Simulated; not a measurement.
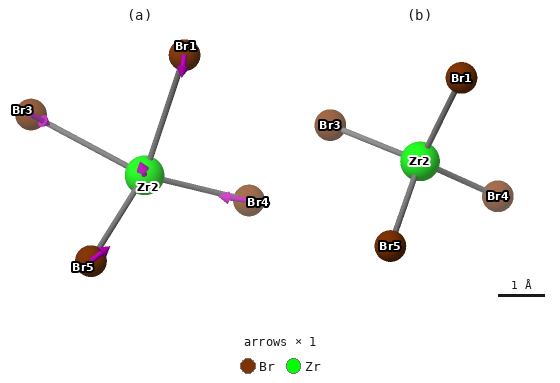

The structure of ZrBr4 (coarse preliminary run) before (left) and after (right) a relaxation, at one scale. The purple arrows give the displacements, at their true length.

Style: ball-and-stick. Shown at a tilt.

The start comes from a force field.

Theory: RKS PBE-D4/def2-SVP.

The input:
```yaml
crystal:
  periodic: [false, false, false]
  atoms:
    - {symbol: Br, position_ang: [-1.226300, -0.876300, 2.393000]}
    - {symbol: Zr, position_ang: [-0.039500, 0.020100, -0.385100]}
    - {symbol: Br, position_ang: [2.596000, -0.740400, 0.654000]}
    - {symbol: Br, position_ang: [-1.847600, -1.254300, -2.138400]}
    - {symbol: Br, position_ang: [0.567300, 2.777300, -0.565000]}
basis:
  gaussian: {orbitals: def2-SVP}
hamiltonian: {xc: pbe, dispersion: d4}
relax: {f_tol: 0.03, max_steps: 200}
```

Command:
```bash
dft run in.yaml --threads 2 --pin off --events-out ev --progress --plain --max-ram 32768MiB --backend cpu
```

### What changed between the two?

Over 5 geometry steps the energy falls by 368.8 kJ/mol. The largest force component goes from 2.6 to 0.0033 eV/Å. The largest move after the best rigid fit is that of Br4, 0.71 Å. Largest moves by element: Br 0.71 Å, Zr 0.38 Å. Among the contacts that change: Br1–Zr2 3.151 → 2.481 Å, Zr2–Br3 2.933 → 2.481 Å, Zr2–Br5 2.829 → 2.481 Å, Zr2–Br4 2.823 → 2.482 Å. Bond angles that change, for instance: Br3–Zr2–Br4 132.7° → 109.6°, Br1–Zr2–Br3 87.3° → 109.3°, Br3–Zr2–Br5 94.7° → 109.3°.

Cost: a run of the calculation behind this (5 atoms in its input) took 36 s (wall time) on 2 threads of AMD EPYC 7R13. The host was shared with other jobs. The program was a development build.
